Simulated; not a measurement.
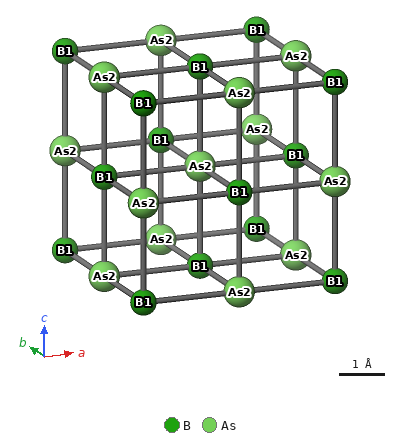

The structure as given in the input (ball-and-stick view of the cell 4 times as large as that of the calculation, set on its symmetry axes, seen slightly off an axis; atoms are numbered from 1 in the order of the input). An atom can appear more than once, as a periodic image.

**Wannier-function calculation of BAs**

- system: BAs (Fm-3m, 2 atoms in the cell)
- method: maximally localised Wannier functions of PBE bands, plane waves, PAW, no spin polarisation

The structure was built on a prototype by a generator. The geometry comes from this level: r2SCAN. It belongs to a series of runs on one base structure; here: anion s p. Figures and captions count atoms from 1; the log counts them from 0 in places.

### Input file
```yaml
crystal:
  lattice:
    - [0.0, 2.3052873177, 2.3052873177]
    - [2.3052873177, 0.0, 2.3052873177]
    - [2.3052873177, 2.3052873177, 0.0]
  atoms:
    - { symbol: B, position: [0.0, 0.0, 0.0] }
    - { symbol: As, position: [0.5, 0.5, 0.5] }
kpoints:
  mp_grid: { grid: [8, 8, 8] }
  band_path:
    path:
      - [[0.0, 0.0, 0.0], [0.5, 0.0, 0.5], [0.625, 0.25, 0.625]]
      - [[0.375, 0.375, 0.75], [0.0, 0.0, 0.0], [0.5, 0.5, 0.5], [0.5, 0.25, 0.75], [0.5, 0.0, 0.5]]
    npoints: 10
hamiltonian:
  xc: pbe
scf:
  occupations: { method: fermi_dirac, width: 0.02 }
  n_extra_bands: 6
output:
  forces: false
  stress: false
  eigenvalues: true
  wannier:
    kmesh: [8, 8, 8]
    projections: [{ species: As, l: s, shell: 4 }, { species: As, l: p, shell: 4 }]
    minimise: true
    write_hr: true
    conv_tol: 1.0e-08
    max_iter: 3000
  write_density: true
  write_potential: true
  elf: true
  volumetric_format: npy
```

### File wannier.win
```
! dft wannier90 interface
! projections by site (counted from 0) and shell: 1 4S, 1 4P
! states of the run's bands (counted from 1): 6-6, combinations of 7-11
! their least projectability: 0.6418
num_bands = 4
num_wann  = 4
num_iter  = 2000
conv_tol = 1e-8
conv_window = 5
guiding_centres = true
write_hr = true

begin unit_cell_cart
Ang
                      0.0             2.3052873177             2.3052873177
             2.3052873177                      0.0             2.3052873177
             2.3052873177             2.3052873177                      0.0
end unit_cell_cart

begin atoms_frac
B                        0.0                      0.0                      0.0
As                       0.5                      0.5                      0.5
end atoms_frac

mp_grid = 8 8 8
```

Run on 4 threads of Arm Neoverse V2, 24 GiB of memory available, shared host.

Launch command:
```bash
dft run input.yaml --threads 4 --pin off --max-ram 3686MiB --backend cpu --events-out ev --progress --plain --runs-dir out
```

### Log
```
scf.n_extra_bands = 6 over 9 filled bands (N_el = 18.0): the run solves 15 bands
Engine: dft, aarch64-unknown-linux-gnu
Pseudopotentials: kind: paw
Pseudopotential: B, paw, valence charge 3, recommended cutoff 420 eV (normal), B.paw
Pseudopotential: As, paw, valence charge 15, recommended cutoff 420 eV (normal), As.paw
Functional definition: PBE
  parameter kappa = 0.804
  parameter beta = 0.06672455060314922
  exchange = pbe_x(kappa = kappa, mu = beta*pi^2/3)
  correlation = pbe_c(beta = beta)
Crystal: 2 atoms, lattice volume = 24.502 Å³
Basis set: ecut = 420 eV, 531 PW (Γ)
Bands: 15, of which v1, the nominal top of the filled ones, is band 9 counted from 1 (8 counted from 0)
Symmetry: 48 space group operations
Space group: Fm-3m (ITA 225), of the structure as read, at distance tolerance 2.9e-5 Å
k-points: 29 of 512
Non-local potential: B, projectors of the file, l = 0: 2, l = 1: 2, l = 2: 1
Non-local potential: As, projectors of the file, l = 0: 2, l = 1: 2, l = 2: 3, l = 3: 1
PAW form: soft (Blöchl's): semilocal exchange-correlation on the pseudo side does not see the compensation charge
PAW one-centre angular grid: B, 110 points (default); XC on 64 Gauss nodes
PAW one-centre angular grid: As, 590 points (default); XC on 64 Gauss nodes
Initial density: superposition of atomic densities (neutral atoms: chi_scale 0, normalization atom), corrected by the library's trained network
Initial wavefunctions: pseudopotential atomic-orbital guess
Functional: x = pbe(κ = 0.804, μ = 0.2195149727645171), c = pbe(β = 0.06672455060314922)
SCF iter   1: F=—  HF=-5010.278686 eV  |F-HF|=—  |Δ(HF+E_count)|=         —  Δρ=2.90e-3  dr2=1.75e-3  ethr=1.77e-3  ⟨swp⟩=5.2  Hψ=2169  notcnv=0
preconditioner: auto → none  [insulator: Δε(μ)=0.164 eV  Ē_g=14.105 eV  σ=0.020 eV  W_gap=0.74  n_scr=8 (ndim 8)  ℏωp=21.2 eV  f_vac=0.000  D(μ)=1.26/eV (n_scr^D=14)  ε∞_Penn≈3.3]
SCF iter   2: F=—  HF=-5010.278498 eV  |F-HF|=—  |Δ(HF+E_count)|=   1.88e-4  Δρ=1.17e-3  dr2=2.10e-4  ethr=9.71e-6  ⟨swp⟩=2.1  Hψ=776  notcnv=0  defer=40
SCF iter   3: F=—  HF=-5010.278548 eV  |F-HF|=—  |Δ(HF+E_count)|=   4.97e-5  Δρ=2.75e-4  dr2=1.22e-5  ethr=1.17e-6  ⟨swp⟩=2.3  Hψ=638  notcnv=0  defer=40
SCF iter   4: F=—  HF=-5010.278549 eV  |F-HF|=—  |Δ(HF+E_count)|=   1.39e-6  Δρ=6.07e-5  dr2=3.86e-7  ethr=6.80e-8  ⟨swp⟩=2.0  Hψ=645  notcnv=0  defer=40
iter 5 did not close the SCF: its close was put off for the readings that it lacked (scf_convergence_deferred on its scf_iter line)
SCF iter   5: F=-5010.278550 eV  HF=-5010.278550 eV  |F-HF|=4.17e-8  |Δ(HF+E_count)|=   4.68e-7  Δρ=1.03e-5  dr2=3.34e-8  ethr=2.15e-9  ⟨swp⟩=2.0  Hψ=646  notcnv=0  defer=40
SCF iter   6: F=-5010.278550 eV  HF=-5010.278550 eV  |F-HF|=1.65e-9  |Δ(HF+E_count)|=   1.53e-8  Δρ=2.12e-6  dr2=1.43e-9  ethr=1.85e-10  ⟨swp⟩=4.0  Hψ=1700  notcnv=0
SCF 1 converged in 6 iterations: F = -5010.278550 eV  dr2 = 1.43e-9
  greatest PAW one-centre occupation: 0.999 electrons in one spin orbital (limit 2), on the As atom at site 1 (counted from 0), in its partial waves of l = 2
NSCF: frozen V_eff on 62 k-points
NSCF: frozen V_eff on 32 k-points
the Wannier pass solved 32 of the 512 points of its mesh, and has the states at the others by symmetry: states obtained by the crystal's operations at points that were solved too leave a residual of 2.74e-13 eV (read by the count's bands and the next), within 5.56e-6 eV
NSCF: frozen V_eff on 32 k-points
the Wannier pass solved 32 of the 512 points of its mesh, and has the states at the others by symmetry: states obtained by the crystal's operations at points that were solved too leave a residual of 3.43e-13 eV (read by the count's bands and the next), within 5.56e-6 eV
SCF converged after 6 iterations
Free energy (F): -5010.278550 eV
Harris-Foulkes:  -5010.278550 eV  (|F-HF|=1.65e-9)
Internal energy: -5010.276879 eV  (E = F + TS)
E sigma→0 (E₀):  -5010.277714 eV
Entropy (-TS):   -0.001671 eV (-0.835 meV/atom)
Fermi energy:    12.806778 eV
--- Per-component energies (eV) ---
  E_band       = -178.873772
  E_kinetic    = 147.713985
  E_local      = -1513.668282  (includes V_loc(G=0)·N_el)
  E_nonlocal   = -657.000570
  E_hartree    = 866.240237
  E_xc         = -110.744623
  E_vxc        = -116.767827  (∫ρ·V_xc dr)
  E_paw        = -1914.300445  (= ΣΔE_a)
  E_vpaw       = 228.367058  (= ΣTr[D̂ρ^β])
  E_aug_tail   = 0.000008  (compensation charges beyond the density's cutoff)
  E_ewald      = -1828.517189
  E_smearing   = -0.001671  (= −TS)
  E_closure    = -0.000000  (closes the sum)
  Σ components = -5010.278550   (vs F -5010.278550, Δ=0.00e0)
--- Band table (eV; the first three rows and the last of 29) ---
  k-point 0: bands = ["-23.1535", "-23.1535", "-23.1535", "-23.1529", "-23.1529", "-3.0480", "12.8456", "12.8456", "12.8456", "16.3258", "20.5438", "20.5438", "20.5438", "21.8167", "21.8167"]
  k-point 1: bands = ["-23.1539", "-23.1539", "-23.1531", "-23.1513", "-23.1513", "-2.7498", "10.9440", "12.8291", "12.8291", "17.1194", "19.2400", "19.2400", "20.0853", "21.7809", "22.4796"]
  k-point 2: bands = ["-23.1561", "-23.1561", "-23.1521", "-23.1463", "-23.1463", "-1.8670", "7.8216", "12.8972", "12.8972", "17.1624", "17.1624", "17.3102", "19.2543", "23.0878", "24.3038"]
  k-point 28: bands = ["-23.1604", "-23.1501", "-23.1479", "-23.1479", "-23.1346", "2.6041", "5.9541", "6.5219", "6.5219", "15.9236", "17.1752", "22.2689", "22.2689", "24.7857", "24.7857"]
Wannier search: line search 1 of at most 3000: gauge-dependent spread (as the search counts it) 3.3285118 Å², largest recent change 5.9e-1 Å² and fall left 2.2e-3 Å² against conv_tol 1.0e-8 Å², 0 stops escaped
```

### File rho_z.tsv
```
# z_ang	rho[e/angstrom^3]
# format = dft-planar-average/11
# lattice	0.000000000	2.305287318	2.305287318
# lattice	2.305287318	0.000000000	2.305287318
# lattice	2.305287318	2.305287318	0.000000000
# sites	2
# site	5	0.000000000	0.000000000	0.000000000
# site	33	2.305287318	2.305287318	2.305287318
0.000000	3.044639e-1
0.135840	3.083498e-1
0.271681	3.187186e-1
0.407521	3.327599e-1
0.543361	3.495264e-1
0.679202	3.749072e-1
0.815042	4.265933e-1
0.950883	5.367356e-1
1.086723	7.442942e-1
1.222563	1.066230e0
1.358404	1.455649e0
1.494244	1.788784e0
1.630084	1.921506e0
1.765925	1.788784e0
1.901765	1.455649e0
2.037605	1.066230e0
2.173446	7.442942e-1
2.309286	5.367356e-1
2.445126	4.265933e-1
2.580967	3.749072e-1
2.716807	3.495264e-1
2.852648	3.327599e-1
2.988488	3.187186e-1
3.124328	3.083498e-1
```

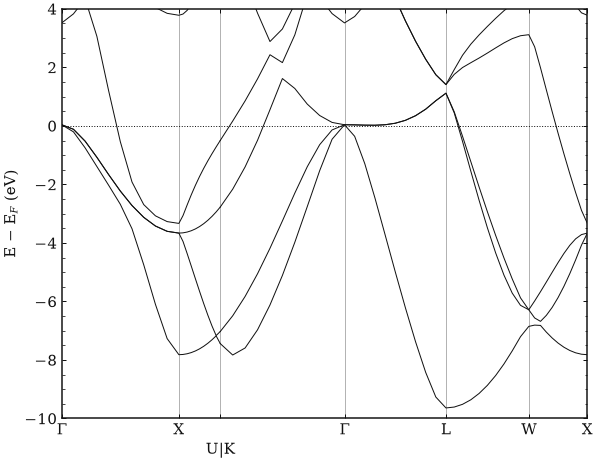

Band structure along Γ–X–U|K–Γ–L–W–X, with energies from the Fermi level. Bands cross the Fermi level: a metal at this level of theory.

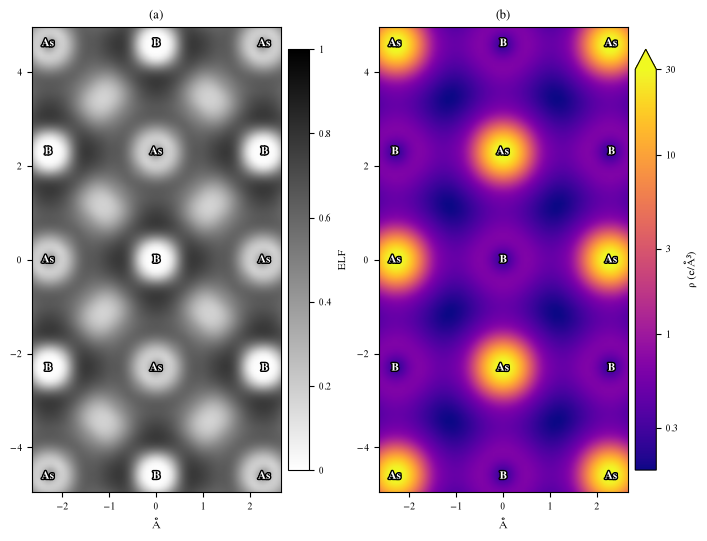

(a) electron localisation function; (b) valence charge density (pseudo) on the (100) plane of the conventional cell. B–As (2.31 Å): ρ at the midpoint is about 0.49 e/Å³; the ELF peaks at about 0.80 between the atoms, which marks a covalent bond. Away from the nuclei the density in this plane falls to 0.17 e/Å³ at its lowest. The fields are those of the smooth PAW valence density.

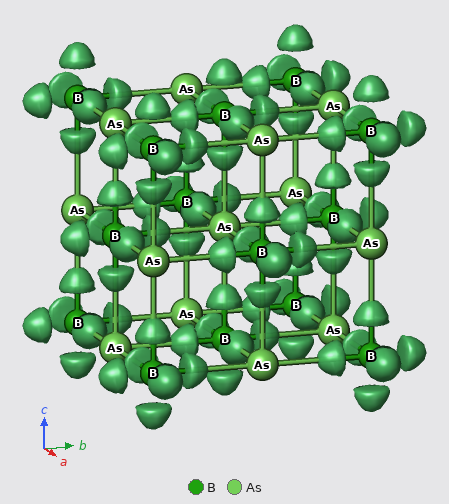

Isosurface of the ELF at 0.7 (green), seen slightly off an axis. Core shells and regions of very low density are left out. Sticks mark near contacts. The outline is the cell set on symmetry axes.

### Key numbers

- outcome: converged
- space group (tolerance 0.01 Å): Fm-3m (225)
- electrons treated: 18
- free energy: −5010.2785 eV
- total spread of the Wannier functions: 10.569 Å²
- Fermi energy: 12.807 eV
- band gap: none (metallic)
- wall time: 1.4 s (CPU time 4.3 s)
- peak memory: 0.32 GiB
